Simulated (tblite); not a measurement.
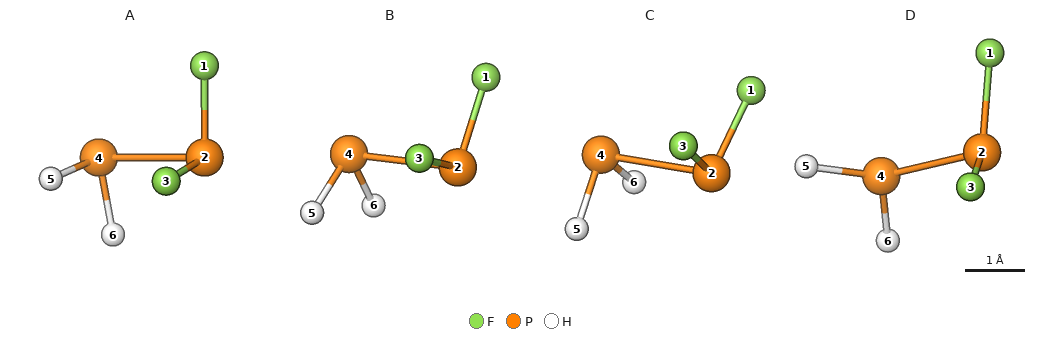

4 geometries from one relaxation of P2H2F2, in shuffled order. The picture is a ball-and-stick view, seen from a free direction.

Method: GFN2-xTB geometry optimisation, gas phase in tblite. 

Put them in the order of the run, from the start to the converged end.

Answer. D, A, B, C. They are steps 0, 26, 42, 58, at +1.897 eV, +0.107 eV, +0.037 eV relative to the last. H5 moves most after the best rigid fit: 1.20 Å. Largest moves by element: H 1.20 Å, F 0.88 Å, P 0.60 Å. Near-neighbour distances that change, for instance: F1–P2 1.731 → 1.621 Å, P2–F3 1.723 → 1.621 Å, P4–H5 1.444 → 1.397 Å, P4–H6 1.422 → 1.397 Å. Bond angles that change, for instance: P2–P4–H5 116.2° → 89.8°, H5–P4–H6 115.7° → 92.3°, F3–P2–P4 112.1° → 97.5°. Over 58 geometry steps the energy falls by 1.897 eV.

The GFN2-xTB geometry optimisation behind this (6 atoms in its input) needed 0.1 s of wall time on one thread of AMD EPYC 9R45, with a peak memory of 0.18 GiB. The host was shared with other jobs, which can slow a run.
